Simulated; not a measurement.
# Li2O (111) on Al(111): work function and capacitance, part 5 of 7

How does Li2O (111) on Al(111) act as a gate dielectric or work-function layer?

Plane-wave DFT, PBE-D3(BJ), built-in PAW.

So far. Step 6 (Relaxing in the field, 25 atoms, units 1, field 0.1 V/Å): The dipole is 0.370 e·Å. Step 7 (Field on, atoms free, 25 atoms, units 1, field -0.1 V/Å): The dipole is -0.0491 e·Å.

### Step 8. Film on the metal, relaxed, 34 atoms, units 2

System of this step: 2 units of Li2O (111) on Al(111). The cell holds 34 atoms: 16 Al, 12 Li and 6 O. Its edges and angles: a = 5.658 Å, b = 5.658 Å, c = 31.176 Å, α = 90.0°, β = 90.0°, γ = 120.0°. Regions: metal, 16 atoms (16 Al); film, 18 atoms (12 Li and 6 O). Vacuum lies along c.

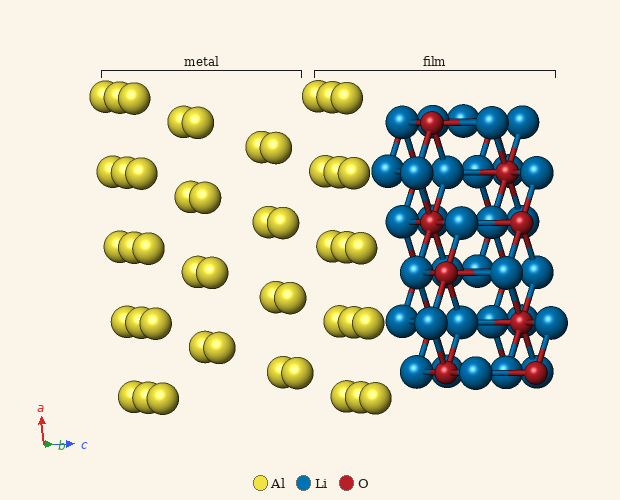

The cell of this step (aluminium yellow, lithium blue, oxygen red). 2×1×1 cells are drawn. Some periodic images of atoms are drawn too.

The next thickness, treated alike, to see whether the work function has settled and what the added layers screen.

Contents of input.yaml:

```yaml
crystal:
  lattice:
    - [5.6583213099, 0.0, 0.0]
    - [-2.8291606562, 4.9002499864, 0.0]
    - [0.0, 0.0, 31.1760343639]
  atoms:
    - { symbol: Al, position: [0.0, 0.0, 0.2886832846] }
    - { symbol: Al, position: [0.0, 0.5, 0.2886832846] }
    - { symbol: Al, position: [0.5, 0.0, 0.2886832846] }
    - { symbol: Al, position: [0.5, 0.5, 0.2886832846] }
    - { symbol: Al, position: [0.33333333, 0.16666667, 0.3644187776] }
    - { symbol: Al, position: [0.33333333, 0.66666667, 0.3644187776] }
    - { symbol: Al, position: [0.83333333, 0.16666667, 0.3644187776] }
    - { symbol: Al, position: [0.83333333, 0.66666667, 0.3644187776] }
    - { symbol: Al, position: [0.16666667, 0.33333333, 0.4401542706] }
    - { symbol: Al, position: [0.16666667, 0.83333333, 0.4401542706] }
    - { symbol: Al, position: [0.66666667, 0.33333333, 0.4401542706] }
    - { symbol: Al, position: [0.66666667, 0.83333333, 0.4401542706] }
    - { symbol: Al, position: [0.0, 0.0, 0.5158897636] }
    - { symbol: Al, position: [0.0, 0.5, 0.5158897636] }
    - { symbol: Al, position: [0.5, 0.0, 0.5158897636] }
    - { symbol: Al, position: [0.5, 0.5, 0.5158897636] }
    - { symbol: Li, position: [0.1666666667, 0.3333333333, 0.5829797589] }
    - { symbol: Li, position: [0.4999999967, 3.3e-09, 0.5829797589] }
    - { symbol: Li, position: [0.8333333367, 0.6666666633, 0.5829797589] }
    - { symbol: O, position: [0.1666666667, 0.6666666733, 0.6043692517] }
    - { symbol: O, position: [0.4999999967, 0.3333333433, 0.6043692517] }
    - { symbol: O, position: [0.8333333367, 3.3e-09, 0.6043692517] }
    - { symbol: Li, position: [0.1666666667, 3.3e-09, 0.6257587444] }
    - { symbol: Li, position: [0.4999999967, 0.6666666733, 0.6257587444] }
    - { symbol: Li, position: [0.8333333367, 0.3333333333, 0.6257587444] }
    - { symbol: Li, position: [0.1666666667, 0.6666666733, 0.6685377299] }
    - { symbol: Li, position: [0.4999999967, 0.3333333433, 0.6685377299] }
    - { symbol: Li, position: [0.8333333367, 3.3e-09, 0.6685377299] }
    - { symbol: O, position: [0.1666666667, 3.3e-09, 0.6899272227] }
    - { symbol: O, position: [0.4999999967, 0.6666666733, 0.6899272227] }
    - { symbol: O, position: [0.8333333367, 0.3333333333, 0.6899272227] }
    - { symbol: Li, position: [0.1666666667, 0.3333333333, 0.7113167154] }
    - { symbol: Li, position: [0.4999999967, 3.3e-09, 0.7113167154] }
    - { symbol: Li, position: [0.8333333367, 0.6666666633, 0.7113167154] }
kpoints:
  mp_grid: { grid: [6, 6, 1] }
hamiltonian:
  xc: pbe
  dispersion: d3bj
scf:
  occupations: { method: fermi_dirac, width: 0.1 }
  convergence: { dr2_threshold: 1.0e-09 }
efield:
  axis: 3
  dipole_correction: true
  ramp_position: 0.97
  ramp_width: 0.06
relax:
  f_tol: 0.005
  max_steps: 90
  constraints: [{ sites: [0, 1, 2, 3, 4, 5, 6, 7] }]
output:
  dos: { projected: true, e_range: [-8, 6] }
  bader: true
  write_potential: true
  write_density: true
  volumetric_format: npy
  elf: true
```

Launch:

```sh
> dft run input.yaml --threads 4 --pin off --max-ram 8192MiB --backend cpu --events-out ev --progress --plain --runs-dir out
```

Numbers of over 12 decimals in the logs are rounded to 6 here.

Output:

```text
[...]
Crystal: 34 atoms, lattice volume = 864.424 Å³
Basis set: ecut = 420 eV, 16965 PW (Γ), exchange–correlation on 80×80×432 points (8 copies of the dense FFT grid, shifted against one another)
Bands: 94, of which v1, the nominal top of the filled ones, is band 60 counted from 1 (59 counted from 0)
Symmetry: 3 space group operations
[...]
k-points: 8 of 36 (time reversal used)
[...]
SCF iter   1: F=—  HF=-14481.880450 eV  |F-HF|=—  |Δ(HF+E_count)|=         —  Δρ=1.65e-3  dr2=2.27e-1  ethr=1.77e-3  p=0.328 e·Å  D=6.87e-2 V/Å  ΔV_dip=-2.14 eV  dr2_dipole=2.40e-2  V_vac-E_F(+/−)=1.85/3.99 eV  ⟨swp⟩=11.0  Hψ=4365  notcnv=0  defer=42
[...]
SCF iter  11: F=-14481.869950 eV  HF=-14481.869950 eV  |F-HF|=6.42e-10  |Δ(HF+E_count)|=   6.61e-9  Δρ=1.32e-7  dr2=1.68e-10  ethr=1.00e-12  p=0.343 e·Å  D=7.18e-2 V/Å  ΔV_dip=-2.24 eV  dr2_dipole=8.45e-12  V_vac-E_F(+/−)=1.78/4.02 eV  ⟨swp⟩=18.1  Hψ=4972  notcnv=0
SCF 1 converged in 11 iterations: F = -14481.869950 eV  dr2 = 1.68e-10
[...]
relax step   1: F+E_penalty+E_count = -14481.86994990 eV  Δ(F+E_penalty+E_count) = +0.000e0 eV  max|allowed force component| = 3.071e0 eV/Å  Δτ_max = 0.0000 Å  (11 SCF iters, accepted)
[...]
SCF iter  11: F=-14482.514174 eV  HF=-14482.514174 eV  |F-HF|=7.17e-10  |Δ(HF+E_count)|=   1.49e-8  Δρ=1.83e-7  dr2=5.73e-10  ethr=1.00e-12  p=0.254 e·Å  D=5.33e-2 V/Å  ΔV_dip=-1.66 eV  dr2_dipole=8.46e-11  V_vac-E_F(+/−)=2.31/3.97 eV  ⟨swp⟩=16.2  Hψ=4727  notcnv=0
SCF 2 converged in 11 iterations: F = -14482.514174 eV  dr2 = 5.73e-10
relax step   2: F+E_penalty+E_count = -14482.51417399 eV  Δ(F+E_penalty+E_count) = -6.442e-1 eV  max|allowed force component| = 1.556e0 eV/Å  Δτ_max = 0.1965 Å  (11 SCF iters, accepted)
[...]
SCF iter  11: F=-14482.784646 eV  HF=-14482.784646 eV  |F-HF|=1.30e-9  |Δ(HF+E_count)|=   1.18e-8  Δρ=1.55e-7  dr2=2.84e-10  ethr=1.00e-12  p=0.196 e·Å  D=4.10e-2 V/Å  ΔV_dip=-1.28 eV  dr2_dipole=4.16e-12  V_vac-E_F(+/−)=2.68/3.96 eV  ⟨swp⟩=15.9  Hψ=4862  notcnv=0
SCF 3 converged in 11 iterations: F = -14482.784646 eV  dr2 = 2.84e-10
[...]
relax step   3: F+E_penalty+E_count = -14482.78464556 eV  Δ(F+E_penalty+E_count) = -2.705e-1 eV  max|allowed force component| = 2.758e-1 eV/Å  Δτ_max = 0.1803 Å  (11 SCF iters, accepted)
[...]
relax step   4: F+E_penalty+E_count = -14482.81146420 eV  Δ(F+E_penalty+E_count) = -2.682e-2 eV  max|allowed force component| = 1.650e-1 eV/Å  Δτ_max = 0.1516 Å  (11 SCF iters, accepted)
[...]
relax step   5: F+E_penalty+E_count = -14482.82267124 eV  Δ(F+E_penalty+E_count) = -1.121e-2 eV  max|allowed force component| = 4.979e-2 eV/Å  Δτ_max = 0.0530 Å  (10 SCF iters, accepted)
[...]
relax step   6: F+E_penalty+E_count = -14482.82379324 eV  Δ(F+E_penalty+E_count) = -1.122e-3 eV  max|allowed force component| = 1.457e-2 eV/Å  Δτ_max = 0.0219 Å  (9 SCF iters, accepted)
SCF iter   1: F=—  HF=-14482.827039 eV  |F-HF|=—  |Δ(HF+E_count)|=         —  Δρ=6.96e-4  dr2=1.45e-2  ethr=8.25e-5  p=0.182 e·Å  D=3.80e-2 V/Å  ΔV_dip=-1.19 eV  dr2_dipole=5.01e-4  V_vac-E_F(+/−)=2.80/3.98 eV  ⟨swp⟩=2.0  Hψ=1405  notcnv=0  defer=120
[...]
SCF iter   9: F=-14482.824046 eV  HF=-14482.824046 eV  |F-HF|=8.20e-10  |Δ(HF+E_count)|=   6.33e-9  Δρ=1.94e-7  dr2=5.11e-10  ethr=1.00e-12  p=0.180 e·Å  D=3.77e-2 V/Å  ΔV_dip=-1.17 eV  dr2_dipole=7.08e-11  V_vac-E_F(+/−)=2.81/3.99 eV  ⟨swp⟩=12.0  Hψ=4438  notcnv=0
SCF 7 converged in 9 iterations: F = -14482.824046 eV  dr2 = 5.11e-10
[...]
relax step   7: F+E_penalty+E_count = -14482.82404612 eV  Δ(F+E_penalty+E_count) = -2.529e-4 eV  max|allowed force component| = 4.525e-3 eV/Å  Δτ_max = 0.0161 Å  (9 SCF iters, accepted)
[...]
SCF converged after 9 iterations
Free energy (F): -14482.824046 eV
[...]
Internal energy: -14482.578023 eV  (E = F + TS)
E sigma→0 (E₀):  -14482.701035 eV
Entropy (-TS):   -0.246023 eV (-7.236 meV/atom)
Fermi energy:    1.381429 eV
Dipole field:    D = 0.037690 V/Å  (p = 0.180051 e·Å, saw-weighted, corrected)
Work function:   Φ+ = 2.8141 eV   Φ− = 3.9891 eV
[...]
--- Forces (eV/Å), atoms counted from 1 ---
  atom   1  Al    -0.00453891    -0.00569326     0.12711701
  atom   2  Al    -0.00266105     0.00677744     0.12711701
  atom   3  Al    -0.00000000    -0.00000000     0.10928363
  atom   4  Al     0.00719996    -0.00108418     0.12711701
  atom   5  Al     0.00509459     0.00750121    -0.10111920
  atom   6  Al    -0.00904353     0.00066144    -0.10111920
  atom   7  Al     0.00394894    -0.00816265    -0.10111920
  atom   8  Al    -0.00000000    -0.00000000    -0.19338829
  atom   9  Al     0.00000000     0.00000000     0.00125589
  atom  10  Al    -0.00039869    -0.00057327     0.00155722
  atom  11  Al    -0.00029712     0.00063191     0.00155722
  atom  12  Al     0.00069581    -0.00005864     0.00155722
  atom  13  Al    -0.00158862     0.00003818     0.00032467
  atom  14  Al     0.00082738     0.00135670     0.00032467
  atom  15  Al     0.00000000     0.00000000    -0.00304428
  atom  16  Al     0.00076125    -0.00139488     0.00032467
  atom  17  Li     0.00000000     0.00000000     0.00134562
  atom  18  Li     0.00000000    -0.00000000    -0.00452496
  atom  19  Li     0.00000000    -0.00000000     0.00100664
  atom  20  O     -0.00210867    -0.00360422     0.00110105
  atom  21  O     -0.00206701     0.00362827     0.00110105
  atom  22  O      0.00417568    -0.00002405     0.00110105
  atom  23  Li    -0.00023972    -0.00004698    -0.00011447
  atom  24  Li     0.00016054    -0.00018412    -0.00011447
  atom  25  Li     0.00007918     0.00023109    -0.00011447
  atom  26  Li     0.00130034     0.00210627     0.00180155
  atom  27  Li     0.00117392    -0.00217927     0.00180155
  atom  28  Li    -0.00247426     0.00007299     0.00180155
  atom  29  O     -0.00244007     0.00000003    -0.00246137
  atom  30  O      0.00122001    -0.00211318    -0.00246137
  atom  31  O      0.00122006     0.00211315    -0.00246137
  atom  32  Li     0.00000000     0.00000000     0.00110635
  atom  33  Li     0.00000000     0.00000000     0.00123868
  atom  34  Li     0.00000000     0.00000000     0.00106242
  max |Σ_I F_I| component: 3.90e-5 eV/Å
--- Band table (eV; the first three rows and the last of 8) ---
  k-point 0: bands = [... 56 lower, -0.1460, 0.1133, 0.1133, 1.0226, 1.2030, 1.3332, 1.3440, 1.3440, ... 30 higher]
  k-point 1: bands = [... 56 lower, 0.0578, 0.1826, 0.2368, 0.6293, 0.7570, 1.1657, 1.2192, 1.8666, ... 30 higher]
  k-point 2: bands = [... 56 lower, 0.4470, 0.4965, 1.0219, 1.5643, 1.6393, 1.6508, 2.0665, 2.1885, ... 30 higher]
  k-point 7: bands = [... 56 lower, 0.0900, 0.6981, 0.7094, 1.7933, 2.5296, 2.5812, 2.6558, 3.2649, ... 30 higher]
--- Relaxed structure (7 steps of the walk, 7 accepted, 0 SCFs on fresh bases) ---
  F+E_penalty+E_count = -14482.82404612 eV   max|allowed force component| = 4.525e-3 eV/Å
  atoms:
[...]
- { symbol: Al, position: [5.551115123125783e-17, 0.5, 0.288683] }
    - { symbol: Al, position: [0.500000, 6.130734494363026e-17, 0.288683] }
    - { symbol: Al, position: [0.5, 0.500000, 0.288683] }
    - { symbol: Al, position: [0.333333, 0.166667, 0.364419] }
    - { symbol: Al, position: [0.333333, 0.666667, 0.364419] }
    - { symbol: Al, position: [0.833333, 0.166667, 0.364419] }
    - { symbol: Al, position: [0.833333, 0.666667, 0.364419] }
    - { symbol: Al, position: [0.166667, 0.333333, 0.437498] }
    - { symbol: Al, position: [0.162885, 0.831886, 0.436855] }
    - { symbol: Al, position: [0.669000, 0.337115, 0.436855] }
    - { symbol: Al, position: [0.668114, 0.831000, 0.436855] }
    - { symbol: Al, position: [-0.00510158, 0.000230381, 0.512817] }
    - { symbol: Al, position: [0.00533196, 0.505102, 0.512817] }
    - { symbol: Al, position: [0.500000, 6.130734494363026e-17, 0.506710] }
    - { symbol: Al, position: [0.499770, 0.494668, 0.512817] }
    - { symbol: Li, position: [0.166667, 0.333333, 0.593701] }
    - { symbol: Li, position: [0.500000, 8.804548697117757e-18, 0.594560] }
    - { symbol: Li, position: [0.833333, 0.666667, 0.593639] }
    - { symbol: O, position: [0.165391, 0.665556, 0.614459] }
    - { symbol: O, position: [0.500165, 0.334609, 0.614459] }
    - { symbol: O, position: [0.834444, -0.000165091, 0.614459] }
    - { symbol: Li, position: [0.165479, -0.000107322, 0.634995] }
    - { symbol: Li, position: [0.500107, 0.665586, 0.634995] }
    - { symbol: Li, position: [0.834414, 0.334521, 0.634995] }
    - { symbol: Li, position: [0.166465, 0.666488, 0.677642] }
    - { symbol: Li, position: [0.500023, 0.333535, 0.677642] }
    - { symbol: Li, position: [0.833512, -2.316760068290863e-5, 0.677642] }
    - { symbol: O, position: [0.166853, 2.356132094465197e-5, 0.698963] }
    - { symbol: O, position: [0.499976, 0.666829, 0.698963] }
    - { symbol: O, position: [0.833171, 0.333147, 0.698963] }
    - { symbol: Li, position: [0.166667, 0.333333, 0.718276] }
    - { symbol: Li, position: [0.500000, 8.804548697117757e-18, 0.718259] }
    - { symbol: Li, position: [0.833333, 0.666667, 0.718276] }
--- Bader charges: 34 sites ---
  site symbol  charge [e]  shift [e]
     0     Al      0.0271     0.0000
     1     Al      0.0271     0.0000
     2     Al      0.0233     0.0000
     3     Al      0.0271     0.0000
     4     Al     -0.0337     0.0000
     5     Al     -0.0337     0.0000
     6     Al     -0.0337     0.0000
     7     Al     -0.0192     0.0000
     8     Al     -0.0350     0.0000
     9     Al     -0.0072     0.0001
    10     Al     -0.0072     0.0001
    11     Al     -0.0072     0.0001
    12     Al      0.0297     0.0000
    13     Al      0.0297     0.0000
    14     Al     -0.1585     0.0003
    15     Al      0.0297     0.0000
    16     Li      0.8604     0.0007
    17     Li      0.8618     0.0007
    18     Li      0.8597     0.0007
    19      O     -1.6676     0.0016
    20      O     -1.6676     0.0016
    21      O     -1.6676     0.0016
    22     Li      0.8524     0.0009
    23     Li      0.8524     0.0009
    24     Li      0.8524     0.0009
    25     Li      0.8514     0.0009
    26     Li      0.8514     0.0009
    27     Li      0.8514     0.0009
    28      O     -1.7196     0.0016
    29      O     -1.7196     0.0016
    30      O     -1.7196     0.0016
    31     Li      0.8701     0.0007
    32     Li      0.8700     0.0008
    33     Li      0.8701     0.0007
  estimated error of the sums over rays = 4.1e-4 e
```

Elapsed: 11 min, on 4 threads of AMD EPYC (Zen 3), shared host; peak memory 2.2 GiB.

Step by step:

```csv
step,energy less that of the first step (eV),largest force component (eV/Å)
1,0.0000,3.0711
2,-0.6442,1.5558
3,-0.9147,0.2758
4,-0.9415,0.1650
5,-0.9527,0.0498
6,-0.9538,0.0146
7,-0.9541,0.0045
```

The run keeps the 3 symmetry operations that it works with, so distortions that break them were not tested.

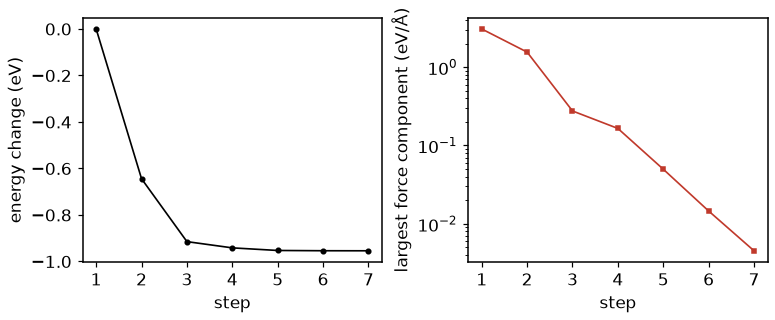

Energy and largest force along the relaxation.

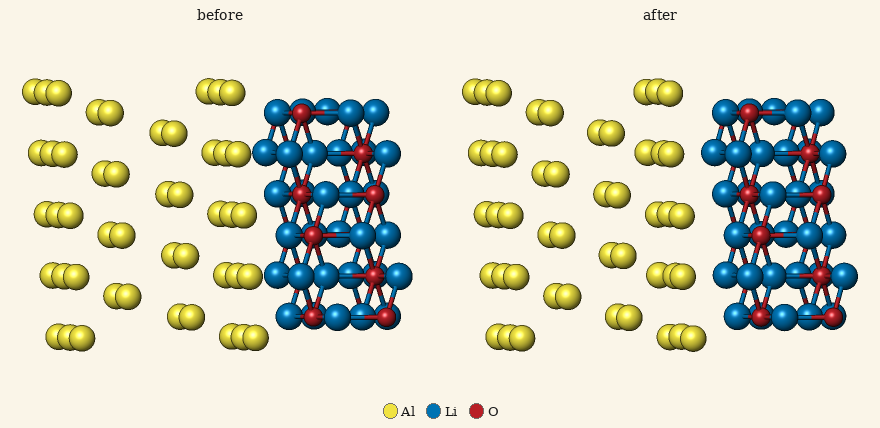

Before and after, at one scale.

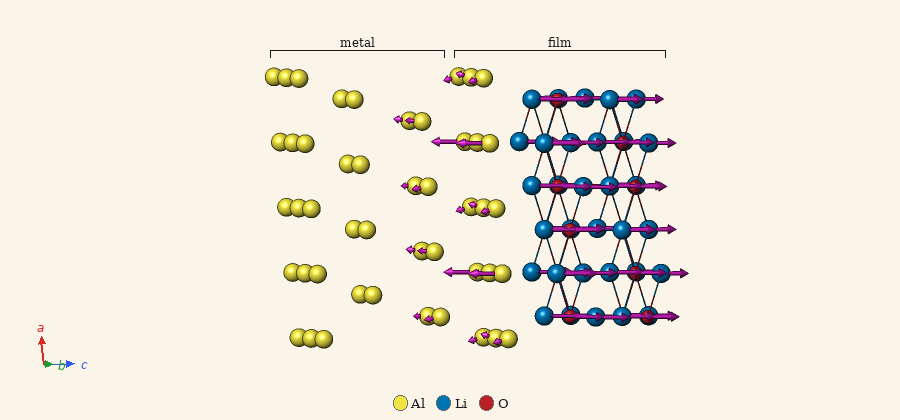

Displacements in the relaxation, exaggerated; the longest in the cell stands for 0.36 Å. 2×1×1 cells are drawn. Some periodic images of atoms are drawn too.

The atoms that moved most (Å):

```csv
atom,dx,dy,dz,length
Li18,0.000,0.000,0.361,0.361
Li17,0.000,0.000,0.334,0.334
Li19,0.000,0.000,0.332,0.332
O20,-0.004,-0.005,0.315,0.315
O22,0.007,-0.001,0.315,0.315
O21,-0.003,0.006,0.315,0.315
Li24,0.004,-0.005,0.288,0.288
Li23,-0.006,-0.001,0.288,0.288
```

The relaxed structure:

```cif
data_structure
_symmetry_space_group_name_H-M 'P 1'
_symmetry_Int_Tables_number 1
_cell_length_a 5.6583
_cell_length_b 5.6583
_cell_length_c 31.1760
_cell_angle_alpha 90.000
_cell_angle_beta 90.000
_cell_angle_gamma 120.000
_cell_volume 864.42
loop_
_atom_site_label
_atom_site_type_symbol
_atom_site_fract_x
_atom_site_fract_y
_atom_site_fract_z
_atom_site_occupancy
Al1 Al 0.00000 0.00000 0.28868 1
Al2 Al 0.00000 0.50000 0.28868 1
Al3 Al 0.50000 0.00000 0.28868 1
Al4 Al 0.50000 0.50000 0.28868 1
Al5 Al 0.33333 0.16667 0.36442 1
Al6 Al 0.33333 0.66667 0.36442 1
Al7 Al 0.83333 0.16667 0.36442 1
Al8 Al 0.83333 0.66667 0.36442 1
Al9 Al 0.16667 0.33333 0.43750 1
Al10 Al 0.16289 0.83189 0.43686 1
Al11 Al 0.66900 0.33711 0.43686 1
Al12 Al 0.66811 0.83100 0.43686 1
Al13 Al 0.99490 0.00023 0.51282 1
Al14 Al 0.00533 0.50510 0.51282 1
Al15 Al 0.50000 0.00000 0.50671 1
Al16 Al 0.49977 0.49467 0.51282 1
Li17 Li 0.16667 0.33333 0.59370 1
Li18 Li 0.50000 0.00000 0.59456 1
Li19 Li 0.83333 0.66667 0.59364 1
O20 O 0.16539 0.66556 0.61446 1
O21 O 0.50017 0.33461 0.61446 1
O22 O 0.83444 0.99983 0.61446 1
Li23 Li 0.16548 0.99989 0.63499 1
Li24 Li 0.50011 0.66559 0.63499 1
Li25 Li 0.83441 0.33452 0.63499 1
Li26 Li 0.16647 0.66649 0.67764 1
Li27 Li 0.50002 0.33353 0.67764 1
Li28 Li 0.83351 0.99998 0.67764 1
O29 O 0.16685 0.00002 0.69896 1
O30 O 0.49998 0.66683 0.69896 1
O31 O 0.83317 0.33315 0.69896 1
Li32 Li 0.16667 0.33333 0.71828 1
Li33 Li 0.50000 0.00000 0.71826 1
Li34 Li 0.83333 0.66667 0.71828 1
```

This step gave:

| Item | Value |
| --- | --- |
| energy at zero smearing | -14482.7010 eV |
| work function, upper face | 2.814 eV |
| work function, lower face | 3.989 eV |
| dipole along the normal | 0.1801 e·Å |
| step between the vacuum levels | -1.175 eV |

The density of states has structure finer than the step of the table below, so its rows give means over 0.5 eV, whole bins alone (the curve runs from -8 to 2 eV). Peaks (eV: height): -3.12: 43.5, -2.91: 35.8, -2.70: 37.1, -2.28: 38.4, -2.21: 38.5, -2.14: 47.5, -1.72: 49.4.

Density of states against energy, zero at the Fermi level; means over each step:

```csv
energy (eV),density of states (states/eV a cell)
-7.5,3.91
-7.0,2.77
-6.5,4.95
-6.0,3.99
-5.5,3.89
-5.0,7.47
-4.5,3.21
-4.0,6.29
-3.5,14.1
-3.0,18.3
-2.5,21.3
-2.0,24.4
-1.5,18.7
-1.0,7.16
-0.5,7.87
0.0,7.41
0.5,7.73
1.0,8.35
1.5,7.12
```

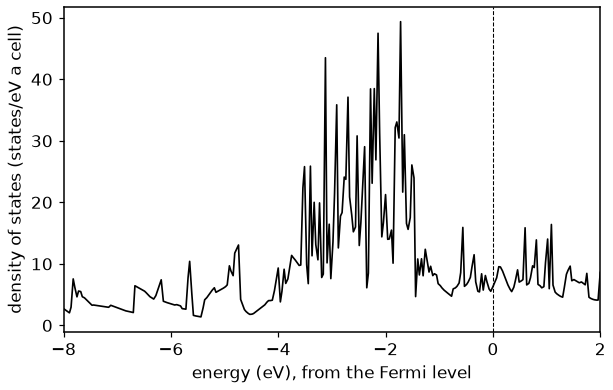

Density of states, plotted against energy.

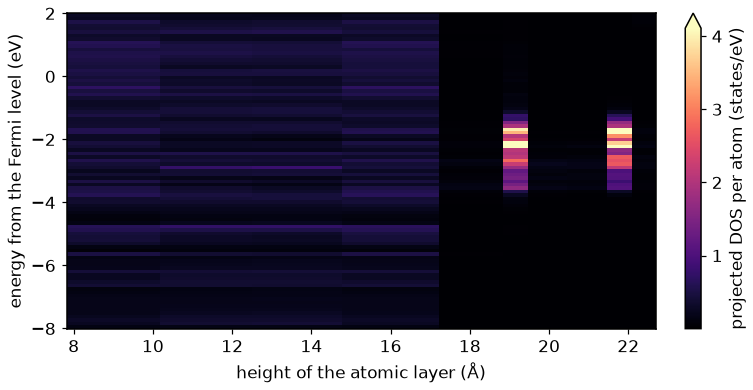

Projected DOS per atom over height of the atomic layer and energy from the Fermi level. Layers: Al4 Al4 Al4 Al4 Li3 O3 Li3 Li3 O3 Li3 from below.

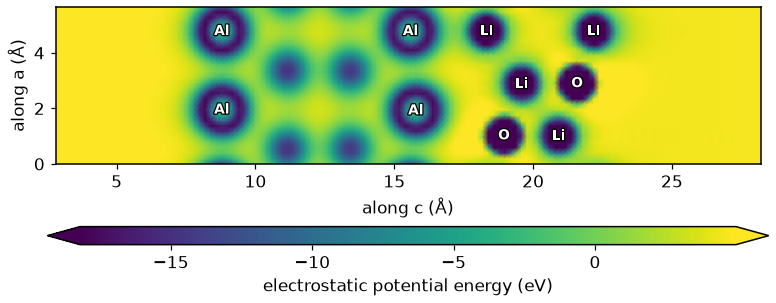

Electrostatic potential energy in the ca plane at fractional y = 0.000, with atoms of Al and Li and O within 0.2 Å of it. With pseudopotentials it is smooth inside the atoms' cores, unlike the true potential. The map starts off the cell's origin, so that atoms lie inside it. The far vacuum is left out of the map.

(Continued in part 6 of 7.)

[Logs are printed without paths, hosts, clocks, repeated set-up lines and the standing remarks that a program may print on its own settings, such as how far it seeks lower states.]

[Hosts, paths, dates, database ids (printed as entryN), source tags and the programs' standing remarks are cut or masked in the printed files.]

[Maps of the electrostatic potential energy from the program leave out the sawtooth potential of an applied field or a dipole correction, so their vacuum need not be flat; planar profiles and work functions include it.]
